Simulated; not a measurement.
## GaN monolayer under biaxial strain in the plane of the sheet

Wanted: the shifts of the zone-centre modes of GaN monolayer with strain.

Program: an electronic-structure code. Level of theory: DFT PBE, scalar-relativistic, plane waves, PAW; PAW set soft_1. Results are calculated unless marked as measured.

## (1) Starting point

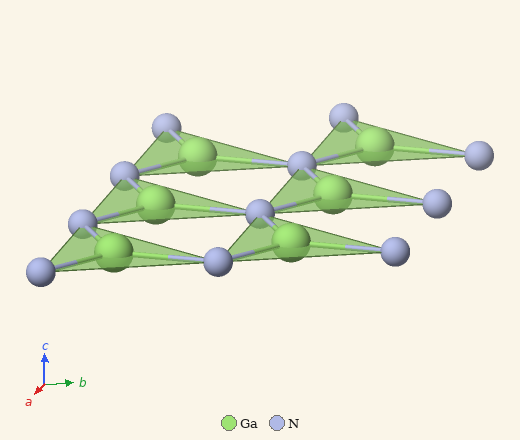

The cell as given, slightly off an axis (gallium green, nitrogen light blue). 3×2×1 cells are drawn. Some periodic images of atoms are drawn too.

The cell holds 2 atoms: 1 Ga and 1 N. Cell: a = 3.250 Å, b = 3.250 Å, c = 23.800 Å, α = 90.0°, β = 90.0°, γ = 120.0°. Vacuum lies along c. The height across the vacuum is the one that the program set for its solve, not the one typed.

Structure file:

```
Ga N
1.0
     3.25000    0.00000    0.00000
    -1.62500    2.81458    0.00000
     0.00000    0.00000   23.80000
Ga N
1 1
Direct
  0.33333 0.66667 0.42017
  0.66667 0.33333 0.42017
```

## (2) Relaxation

The cell and atoms are relaxed, since residual forces and stress would shift the frequencies. The program lengthens the typed cell of 20.0 Å along the normal to 23.8 Å, as its cut-off of the electrostatics needs, and moves no atom.

The input, input.yaml:

```yaml
crystal:
  lattice:
    - [3.25, 0.0, 0.0]
    - [-1.625, 2.81458, 0.0]
    - [0.0, 0.0, 20.0]
  atoms:
    - { symbol: Ga, position: [0.333333, 0.666667, 0.5] }
    - { symbol: "N", position: [0.666667, 0.333333, 0.5] }
  periodic: [true, true, false]
kpoints:
  mp_grid: { grid: [9, 9, 1] }
hamiltonian:
  xc: pbe
  pseudopotentials: { kind: paw, paw: { folder: soft_1 } }
scf:
  occupations: { method: gaussian, width: 0.02 }
output:
  forces: true
  stress: true
  eigenvalues: true
  write_density: true
  write_potential: true
  elf: true
  volumetric_format: npy
relax:
  adjacent_minimum: "off"
  f_tol: 0.005
  max_steps: 80
  cell: { stress_2d_tol: 0.02 }
```

Run with:

```console
dft run input.yaml --threads 4 --pin off --max-ram 16384MiB --backend cpu --events-out ev --progress --plain --runs-dir out
```

Numbers of over 12 decimals in the logs are rounded to 6 here.

What it wrote:

```text
Warning: crystal.periodic: the lattice vector that does not repeat stood 0.000° off the slab's normal, 20.000 Å along it as the deck builds it. The run solves the slab on a vector along the normal, 23.800 Å long, with every atom where it was (on the deck's vector they left 20.00 Å outside them, and the widest stretch free of ions among them is 0.00 Å). A fractional position that the run reports is one of the run's ce [...]
Warning: the atoms were moved onto the symmetric positions of the space group found under crystal.symmetry.tolerance 1.0e-5 (fractional; no operation is sought that the atoms, as they stand in a round, miss by more than twice it, and no atom is moved by as much as it), and the run uses the moved positions. Before a round's move an operation carried an atom to 3.25e-6 Å from where it should land, the largest such dist [...]
crystal.periodic: the lattice vector that does not repeat stood 0.000° off the slab's normal, 20.000 Å along it as the deck builds it. The run solves the slab on a vector along the normal, 23.800 Å long, with every atom where it was (on the deck's vector they left 20.00 Å outside them, and the widest stretch free of ions among them is 0.00 Å). A fractional position that the run reports is one of the run's cell, which [...]
Engine: dft, x86_64-unknown-linux-gnu
Pseudopotentials: kind: paw
Pseudopotential: Ga, paw, valence charge 13, recommended cutoff 420 eV (normal), soft_1/Ga.paw
Pseudopotential: N, paw, valence charge 5, recommended cutoff 420 eV (normal), soft_1/N.paw
Functional definition: PBE
  parameter kappa = 0.804
  parameter beta = 0.066725
  exchange = pbe_x(kappa = kappa, mu = beta*pi^2/3)
  correlation = pbe_c(beta = beta)
Crystal: 2 atoms, lattice volume = 217.708 Å³
Basis set: ecut = 420 eV, 4279 PW (Γ), exchange–correlation on 48×48×320 points (8 copies of the dense FFT grid, shifted against one another)
Bands: 13, of which v1, the nominal top of the filled ones, is band 9 counted from 1 (8 counted from 0)
Symmetry: 12 space group operations
Space group: P-6m2 (ITA 187), of the structure as read, at distance tolerance 6.0e-5 Å
k-points: 12 of 81 (time reversal used)
Non-local potential: Ga, projectors of the file, l = 0: 2, l = 1: 2, l = 2: 3, l = 3: 1
Non-local potential: N, projectors of the file, l = 0: 2, l = 1: 2, l = 2: 1
PAW form: soft (Blöchl's): semilocal exchange-correlation on the pseudo side does not see the compensation charge
PAW one-centre angular grid: Ga, 590 points (default); XC on 64 Gauss nodes
PAW one-centre angular grid: N, 110 points (default); XC on 64 Gauss nodes
Initial density: superposition of atomic densities (neutral atoms: chi_scale 0, normalization atom)
Initial wavefunctions: pseudopotential atomic-orbital guess
Functional: x = pbe(κ = 0.804, μ = 0.219515), c = pbe(β = 0.066725)
SCF iter   1: F=—  HF=-4169.934122 eV  |F-HF|=—  |Δ(HF+E_count)|=         —  Δρ=5.94e-2  dr2=1.00e1  ethr=3.10e-3  ⟨swp⟩=8.4  Hψ=1268  notcnv=0
preconditioner: auto → none  [insulator: Δε(μ)=4.047 eV  Ē_g=16.739 eV  σ=0.020 eV  W_gap=1.00  n_scr=12 (ndim 8)  ℏωp=10.7 eV  f_vac=0.789  D(μ)=0.00/eV (n_scr^D=0)  ε∞_Penn≈1.4]
SCF iter   2: F=—  HF=-4168.295402 eV  |F-HF|=—  |Δ(HF+E_count)|=    1.64e0  Δρ=4.73e-2  dr2=4.37e0  ethr=3.10e-3  ⟨swp⟩=4.2  Hψ=523  notcnv=0
SCF iter   3: F=—  HF=-4167.213937 eV  |F-HF|=—  |Δ(HF+E_count)|=    1.08e0  Δρ=9.58e-3  dr2=1.20e-1  ethr=3.10e-3  ⟨swp⟩=3.1  Hψ=457  notcnv=0
SCF iter   4: F=—  HF=-4167.213664 eV  |F-HF|=—  |Δ(HF+E_count)|=   2.73e-4  Δρ=3.79e-3  dr2=2.98e-2  ethr=6.68e-4  ⟨swp⟩=4.9  Hψ=411  notcnv=0
SCF iter   5: F=—  HF=-4167.198934 eV  |F-HF|=—  |Δ(HF+E_count)|=   1.47e-2  Δρ=1.34e-3  dr2=5.47e-3  ethr=1.66e-4  ⟨swp⟩=2.9  Hψ=367  notcnv=0
SCF iter   6: F=—  HF=-4167.197567 eV  |F-HF|=—  |Δ(HF+E_count)|=   1.37e-3  Δρ=6.94e-4  dr2=1.23e-3  ethr=3.04e-5  ⟨swp⟩=3.2  Hψ=256  notcnv=0
SCF iter   7: F=—  HF=-4167.197201 eV  |F-HF|=—  |Δ(HF+E_count)|=   3.66e-4  Δρ=8.90e-5  dr2=1.60e-5  ethr=6.81e-6  ⟨swp⟩=3.3  Hψ=315  notcnv=0
SCF iter   8: F=—  HF=-4167.197179 eV  |F-HF|=—  |Δ(HF+E_count)|=   2.16e-5  Δρ=1.40e-5  dr2=2.37e-7  ethr=8.91e-8  ⟨swp⟩=2.8  Hψ=286  notcnv=0
SCF iter   9: F=-4167.197179 eV  HF=-4167.197179 eV  |F-HF|=7.12e-8  |Δ(HF+E_count)|=   1.11e-7  Δρ=6.89e-6  dr2=5.49e-8  ethr=5.56e-10  ⟨swp⟩=14.4  Hψ=1685  notcnv=0
SCF 1 converged in 9 iterations: F = -4167.197179 eV  dr2 = 5.49e-8
  greatest PAW one-centre occupation: 0.996 electrons in one spin orbital (limit 2), on the Ga atom at site 0 (counted from 0), in its partial waves of l = 2
relax step   1: F+E_penalty+E_count = -4167.19717898 eV  Δ(F+E_penalty+E_count) = +0.000e0 eV  max|allowed force component| = 8.327e-17 eV/Å  Δτ_max = 0.0000 Å  P = -2.150 N/m  Ω = 217.708 Å³  fix = [c, alpha, beta]  reactions: c -0.000 N/m  (9 SCF iters, dr2 threshold 1.00e-7 eV, accepted)
Crystal: 2 atoms, lattice volume = 215.182 Å³
Basis set: ecut = 420 eV, 4255 PW (Γ), exchange–correlation on 48×48×320 points (8 copies of the dense FFT grid, shifted against one another)
Initial density: handed on by an earlier stage of this run
Initial wavefunctions: those handed on with the density
iter 1 solved again at ethr=2.49e-5 eV; its pass at ethr=3.10e-3 eV (dr2=4.49e-3 eV) is discarded
SCF iter   1: F=—  HF=-4167.209674 eV  |F-HF|=—  |Δ(HF+E_count)|=         —  Δρ=1.28e-3  dr2=4.58e-3  ethr=2.49e-5  ⟨swp⟩=1.7  Hψ=1050  notcnv=0
preconditioner: auto → none  [insulator: Δε(μ)=2.082 eV  Ē_g=16.039 eV  σ=0.020 eV  W_gap=1.00  n_scr=12 (ndim 8)  ℏωp=10.7 eV  f_vac=0.817  D(μ)=0.00/eV (n_scr^D=0)  ε∞_Penn≈1.4]
SCF iter   2: F=—  HF=-4167.209034 eV  |F-HF|=—  |Δ(HF+E_count)|=   6.40e-4  Δρ=1.03e-3  dr2=2.18e-3  ethr=2.49e-5  ⟨swp⟩=3.3  Hψ=349  notcnv=0
SCF iter   3: F=—  HF=-4167.208505 eV  |F-HF|=—  |Δ(HF+E_count)|=   5.29e-4  Δρ=1.67e-4  dr2=3.09e-5  ethr=1.21e-5  ⟨swp⟩=2.8  Hψ=257  notcnv=0
SCF iter   4: F=—  HF=-4167.208481 eV  |F-HF|=—  |Δ(HF+E_count)|=   2.39e-5  Δρ=4.42e-5  dr2=2.29e-6  ethr=1.72e-7  ⟨swp⟩=2.8  Hψ=315  notcnv=0
iter 5 did not close the SCF: its close was put off until two iterations running show no level that it waits for move by more than its bar (scf_convergence_deferred on its scf_iter line)
SCF iter   5: F=-4167.208480 eV  HF=-4167.208480 eV  |F-HF|=4.91e-8  |Δ(HF+E_count)|=   6.79e-7  Δρ=9.36e-6  dr2=1.09e-7  ethr=1.11e-9  ⟨swp⟩=15.5  Hψ=1747  notcnv=0
SCF iter   6: F=-4167.208480 eV  HF=-4167.208480 eV  |F-HF|=1.24e-8  |Δ(HF+E_count)|=   8.36e-8  Δρ=2.64e-6  dr2=1.61e-8  ethr=6.06e-10  ⟨swp⟩=8.7  Hψ=1208  notcnv=0
SCF 2 converged in 6 iterations: F = -4167.208480 eV  dr2 = 1.61e-8
relax step   2: F+E_penalty+E_count = -4167.20848033 eV  Δ(F+E_penalty+E_count) = -1.130e-2 eV  max|allowed force component| = 6.476e-17 eV/Å  Δτ_max = 0.0000 Å  P = -1.107 N/m  Ω = 215.182 Å³  energy of the carried Pulay correction = +4.711e-4 eV  fix = [c, alpha, beta]  reactions: c -0.000 N/m  (6 SCF iters, dr2 threshold 2.00e-7 eV, accepted)
Crystal: 2 atoms, lattice volume = 212.550 Å³
Basis set: ecut = 420 eV, 4207 PW (Γ), exchange–correlation on 48×48×320 points (8 copies of the dense FFT grid, shifted against one another)
iter 1 solved again at ethr=2.85e-5 eV; its pass at ethr=3.10e-3 eV (dr2=5.12e-3 eV) is discarded
SCF iter   1: F=—  HF=-4167.213961 eV  |F-HF|=—  |Δ(HF+E_count)|=         —  Δρ=1.37e-3  dr2=5.15e-3  ethr=2.85e-5  ⟨swp⟩=1.5  Hψ=1049  notcnv=0
preconditioner: auto → none  [insulator: Δε(μ)=2.197 eV  Ē_g=16.089 eV  σ=0.020 eV  W_gap=1.00  n_scr=12 (ndim 8)  ℏωp=10.8 eV  f_vac=0.817  D(μ)=0.00/eV (n_scr^D=0)  ε∞_Penn≈1.5]
SCF iter   2: F=—  HF=-4167.213203 eV  |F-HF|=—  |Δ(HF+E_count)|=   7.58e-4  Δρ=1.08e-3  dr2=2.35e-3  ethr=2.85e-5  ⟨swp⟩=3.2  Hψ=358  notcnv=0
SCF iter   3: F=—  HF=-4167.212623 eV  |F-HF|=—  |Δ(HF+E_count)|=   5.80e-4  Δρ=1.80e-4  dr2=3.44e-5  ethr=1.30e-5  ⟨swp⟩=2.6  Hψ=248  notcnv=0
SCF iter   4: F=—  HF=-4167.212610 eV  |F-HF|=—  |Δ(HF+E_count)|=   1.33e-5  Δρ=3.60e-5  dr2=1.41e-6  ethr=1.91e-7  ⟨swp⟩=2.8  Hψ=311  notcnv=0
SCF iter   5: F=-4167.212610 eV  HF=-4167.212609 eV  |F-HF|=6.07e-8  |Δ(HF+E_count)|=   2.78e-7  Δρ=8.94e-6  dr2=9.19e-8  ethr=1.11e-9  ⟨swp⟩=15.5  Hψ=1718  notcnv=0
SCF 3 converged in 5 iterations: F = -4167.212610 eV  dr2 = 9.19e-8
  Residual-converged pass: ⟨swp⟩=1.1  Hψ=205  notcnv=0  max |occ|·‖R‖ = 7.0e-9 eV (tolerance 1.0e-8 eV)  dr2=9.19e-8  dr2_onsite=3.01e-8  max |Δocc| = 0.0e0
relax step   3: F+E_penalty+E_count = -4167.21260952 eV  Δ(F+E_penalty+E_count) = -4.129e-3 eV  max|allowed force component| = 8.327e-17 eV/Å  Δτ_max = 0.0000 Å  P = +0.071 N/m  Ω = 212.550 Å³  energy of the carried Pulay correction = +9.678e-4 eV  fix = [c, alpha, beta]  reactions: c +0.000 N/m  (5 SCF iters, dr2 threshold 2.00e-7 eV, accepted)
[...]
relax step   4: F+E_penalty+E_count = -4167.21259522 eV  Δ(F+E_penalty+E_count) = +1.431e-5 eV  max|allowed force component| = 4.626e-17 eV/Å  Δτ_max = 0.0000 Å  P = +0.001 N/m  Ω = 212.698 Å³  energy of the carried Pulay correction = +9.397e-4 eV  fix = [c, alpha, beta]  reactions: c +0.000 N/m  (4 SCF iters, dr2 threshold 1.25e-8 eV, accepted)
Initial wavefunctions: pseudopotential atomic-orbital guess (no wavefunctions were taken with the density)
iter 1 solved again at ethr=7.37e-8 eV; its pass at ethr=3.10e-3 eV (dr2=1.33e-5 eV) is discarded
SCF iter   1: F=—  HF=-4167.211833 eV  |F-HF|=—  |Δ(HF+E_count)|=         —  Δρ=2.86e-5  dr2=2.72e-7  ethr=7.37e-8  ⟨swp⟩=5.2  Hψ=1838  notcnv=0
preconditioner: auto → none  [insulator: Δε(μ)=2.154 eV  Ē_g=16.044 eV  σ=0.020 eV  W_gap=1.00  n_scr=12 (ndim 8)  ℏωp=10.8 eV  f_vac=0.818  D(μ)=0.00/eV (n_scr^D=0)  ε∞_Penn≈1.5]
SCF iter   2: F=—  HF=-4167.211814 eV  |F-HF|=—  |Δ(HF+E_count)|=   1.96e-5  Δρ=1.68e-5  dr2=1.71e-7  ethr=1.51e-9  ⟨swp⟩=2.7  Hψ=280  notcnv=0
SCF iter   3: F=—  HF=-4167.211814 eV  |F-HF|=—  |Δ(HF+E_count)|=   2.37e-7  Δρ=8.27e-6  dr2=1.38e-7  ethr=9.52e-10  ⟨swp⟩=2.8  Hψ=285  notcnv=0
SCF iter   4: F=—  HF=-4167.211814 eV  |F-HF|=—  |Δ(HF+E_count)|=   3.52e-8  Δρ=1.35e-6  dr2=2.31e-9  ethr=7.65e-10  ⟨swp⟩=2.8  Hψ=278  notcnv=0
SCF iter   5: F=—  HF=-4167.211814 eV  |F-HF|=—  |Δ(HF+E_count)|=  3.91e-11  Δρ=4.62e-7  dr2=1.54e-10  ethr=1.28e-11  ⟨swp⟩=3.1  Hψ=300  notcnv=0
SCF iter   6: F=—  HF=-4167.211814 eV  |F-HF|=—  |Δ(HF+E_count)|=  2.06e-10  Δρ=9.75e-8  dr2=8.65e-12  ethr=1.00e-12  ⟨swp⟩=3.0  Hψ=308  notcnv=0
SCF iter   7: F=-4167.211814 eV  HF=-4167.211814 eV  |F-HF|=1.82e-12  |Δ(HF+E_count)|=  2.73e-12  Δρ=6.04e-9  dr2=3.78e-14  ethr=1.00e-12  ⟨swp⟩=8.8  Hψ=975  notcnv=0
SCF 5 converged in 7 iterations: F = -4167.211814 eV  dr2 = 3.78e-14
relax step   5: F+E_penalty+E_count = -4167.21181397 eV  Δ(F+E_penalty+E_count) = +7.813e-4 eV  max|allowed force component| = 4.163e-17 eV/Å  Δτ_max = 0.0000 Å  P = -0.016 N/m  Ω = 212.698 Å³  fix = [c, alpha, beta]  reactions: c -0.000 N/m  stress off target by 1.63e-2 N/m on what of the cell is left free  SCF on the basis re-selected at this cell (its energy is not comparable with the rows above)  (7 SCF iters)
basis re-selected at this cell: Δ(F+E_penalty+E_count) = +7.813e-4 eV, ΔP = -0.017 N/m vs the last step (what re-selecting the basis moved, of the pressure what is left beyond the Pulay correction that the steps carried, after the strain that the cell walked since its last selection, with what the two solves' SCF thresholds leave and, on support functions, any second-order correction that the steps lacked; it is no m [...]
WARN: The output density's exchange-correlation potential varies sharply where the density is thin. Do not read a vacuum level from v_tot or v_xc, or from such a field of the output density. On a cell that repeats whose density bears no net charge and no dipole along the vacuum's axis use v_es (v_loc + v_h of the components); under efield.dipole_correction with no amplitude use v_es + v_field, which holds any externa [...]
SCF converged after 7 iterations
Free energy (F): -4167.211814 eV
Harris-Foulkes:  -4167.211814 eV  (|F-HF|=1.82e-12)
Internal energy: -4167.211814 eV  (E = F + TS)
E sigma→0 (E₀):  -4167.211814 eV
Fermi energy:    -4.216990 eV
--- Per-component energies (eV) ---
  E_band       = -269.330848
  E_kinetic    = 238.250305
  E_local      = -19275.599194  (includes V_loc(G=0)·N_el)
  E_nonlocal   = -55.985969
  E_hartree    = 9692.652846
  E_xc         = -121.204804
  E_vxc        = -129.223971  (∫ρ·V_xc dr)
  E_paw        = -2122.311914  (= ΣΔE_a)
  E_vpaw       = -432.078361  (= ΣTr[D̂ρ^β])
  E_aug_tail   = 0.000660  (compensation charges beyond the density's cutoff)
  E_ewald      = 7476.986255
  E_smearing   = -0.000000  (= −TS)
  E_closure    = -0.000000  (closes the sum)
  Σ components = -4167.211814   (vs F -4167.211814, Δ=0.00e0)
--- Forces (eV/Å), atoms counted from 1 ---
  atom   1  Ga     0.00000000     0.00000000     0.00000000
  atom   2  N      0.00000000     0.00000000     0.00000000
  max |Σ_I F_I| component: 1.39e-16 eV/Å
--- 2D stress c σ (N/m, compression-positive) ---
       -0.016299       0.000000       0.000000
       -0.000000      -0.016299       0.000000
        0.000000       0.000000       0.000000
  P = ½ c Tr σ = -0.0163 N/m
--- Band table (eV; the first three rows and the last of 12) ---
  k-point 0: bands = [... 5 lower, -17.7573, -7.8611, -5.5931, -5.5931, -3.1400, -0.5276 (-0.5305°), -0.1467, 0.5901]
  k-point 1: bands = [... 5 lower, -17.6900, -7.6679, -6.5993, -5.8371, -2.4227, -0.3627 (-0.3647°), 0.1566, 0.7865]
  k-point 2: bands = [... 5 lower, -17.4708, -8.3587, -7.1258, -6.4022, -1.3760, -0.0093 (-0.0096°), 0.9264, 1.3383]
  k-point 11: bands = [... 5 lower, -16.2249, -10.8422, -9.5336, -5.2941, -0.2264, 2.0853, 3.5789, 4.0451]
  ° read free of the cell's end (the report's vacuum.weakly_bound_levels)
--- Relaxed structure (4 steps of the walk, 4 accepted, 1 SCFs on fresh bases) ---
  F+E_penalty+E_count = -4167.21181397 eV   max|allowed force component| = 4.163e-17 eV/Å   (the final SCF, on the basis selected at the relaxed cell)
  cell:  # Å, volume = 212.6983 Å³
    - [3.212389, 0.0, 0.0]
    - [-1.606195, 2.782011, 0.0]
    - [0.0, 0.0, 23.8]
  atoms:
    - { symbol: Ga, position: [0.333333, 0.666667, 0.420168] }
    - { symbol: N, position: [0.666667, 0.333333, 0.420168] }
```

The job ended after 3 s (4 threads of AMD EPYC 9R45, shared host; peak memory 0.53 GiB; 9.8 s of CPU time).

The steps of the relaxation:

```
step  energy less that of the first step (eV)  largest force component (eV/Å)  volume (Å³)
   1                                   0.0000                          0.0000       217.71
   2                                  -0.0113                          0.0000       215.18
   3                                  -0.0154                          0.0000       212.55
   4                                  -0.0154                          0.0000       212.70
  5*                                  -0.0146                          0.0000       212.70
```

Relaxation steps marked * repeat the geometry before them on a plane-wave basis chosen anew for their cell, so energy and pressure can jump there.

Forces are held to the 12 operations that the run works with; a distortion that breaks them can't arise in this run.

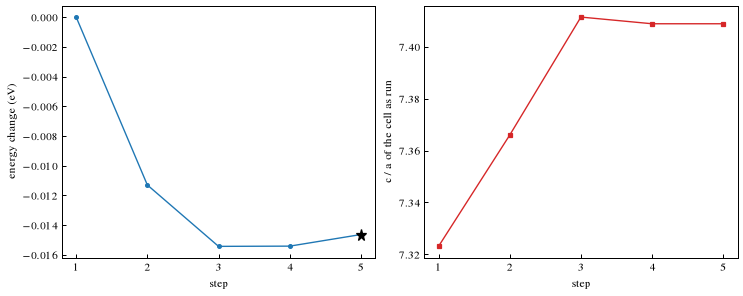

Energy and cell shape along the relaxation. Stars mark steps on a basis chosen anew.

```
cell as run  before  after  change
      a (Å)   3.250  3.212  -1.2 %
      b (Å)   3.250  3.212  -1.2 %
```

The relaxed structure:

```xyz
2
Lattice="3.2124 0.0000 0.0000 -1.6062 2.7820 0.0000 0.0000 0.0000 23.8000" Properties=species:S:1:pos:R:3
Ga    0.0000    1.8547   10.0000
N     1.6062    0.9273   10.0000
```

This step gave:

* gap on the k-mesh: 2.154 eV
* area per atom: 4.468 Å²

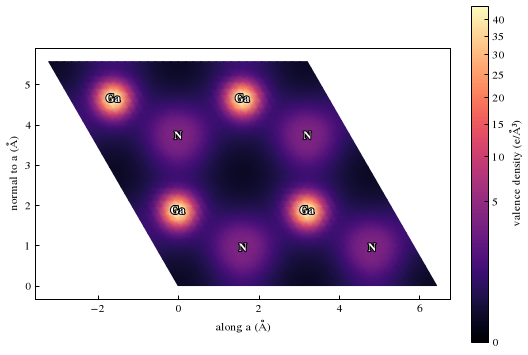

Valence density in the ab plane at fractional z = 0.420, with atoms of Ga and N within 0.2 Å of it. It is the smooth field of the valence electrons, not physical close to the nuclei. The colour scale is stretched toward low values.

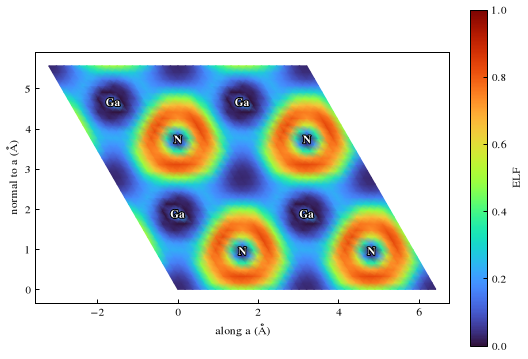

ELF in the ab plane at fractional z = 0.420, with atoms of Ga and N within 0.2 Å of it. It is the smooth field of the valence electrons, not physical close to the nuclei.

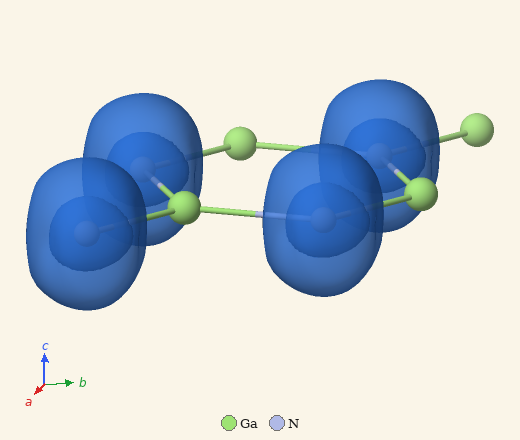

Surface of ELF = 0.75. 2×2×1 cells are drawn.

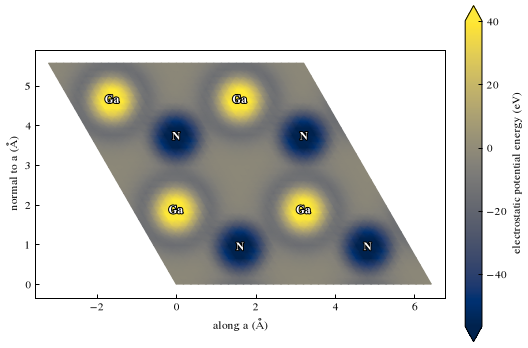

Electrostatic potential energy in the ab plane at fractional z = 0.420, with atoms of Ga and N within 0.2 Å of it. With pseudopotentials it is smooth inside the atoms' cores, unlike the true potential.

## (3) Tight relaxation

Phonons need small forces and stress, so the relaxation is finished with tight tolerances on 9×9×1 k points.

The input, input.yaml:

```yaml
crystal:
  lattice:
    - [3.2123894778, 0.0, 0.0]
    - [-1.6061947389, 2.7820108947, 0.0]
    - [0.0, 0.0, 23.8]
  atoms:
    - { symbol: Ga, position: [0.3333333333, 0.6666666667, 0.4201680672] }
    - { symbol: "N", position: [0.6666666667, 0.3333333333, 0.4201680672] }
  periodic: [true, true, false]
kpoints:
  mp_grid: { grid: [9, 9, 1] }
hamiltonian:
  xc: pbe
  pseudopotentials: { kind: paw, paw: { folder: soft_1 } }
scf:
  occupations: { method: fixed }
output:
  forces: true
  stress: true
  eigenvalues: true
relax:
  adjacent_minimum: "off"
  f_tol: 0.001
  max_steps: 60
  cell: { stress_2d_tol: 0.002 }
```

What it wrote:

```text
[...]
Crystal: 2 atoms, lattice volume = 212.698 Å³
Basis set: ecut = 420 eV, 4207 PW (Γ), exchange–correlation on 48×48×320 points (8 copies of the dense FFT grid, shifted against one another)
Bands: 13, of which v1, the nominal top of the filled ones, is band 9 counted from 1 (8 counted from 0)
Symmetry: 12 space group operations
[...]
k-points: 12 of 81 (time reversal used)
[...]
° read free of the cell's end (the report's vacuum.weakly_bound_levels)
--- Relaxed structure (3 steps of the walk, 3 accepted, 1 SCFs on fresh bases) ---
[...]
cell:  # Å, volume = 212.6633 Å³
    - [3.212125, 0, 0]
    - [-1.606063, 2.781782, 0]
    - [0, 0, 23.8]
  atoms:
    - { symbol: Ga, position: [0.333333, 0.666667, 0.420168] }
    - { symbol: N, position: [0.666667, 0.333333, 0.420168] }
[key lines of the parts left out:]
SCF converged after 7 iterations
Free energy (F): -4167.211814 eV
Fermi energy:    -5.293979 eV
P = ½ c Tr σ = -0.0002 N/m
```

It took 2.5 s on 4 threads; peak memory 0.53 GiB.

Little changed from the start: no atom moved by 0.005 Å and no cell edge by 0.1 %.

Numbers from this step:

```
gap on the k-mesh : 2.156 eV
```

The forces vanish by symmetry, within the tolerances set.

[end of part 1 of 2]

[Logs are printed without paths, hosts, clocks, repeated set-up lines and the standing remarks that a program may print on its own settings, such as how far it seeks lower states.]

[Hosts, paths, dates, database ids (printed as entryN), source tags and the programs' standing remarks are cut or masked in the printed files.]
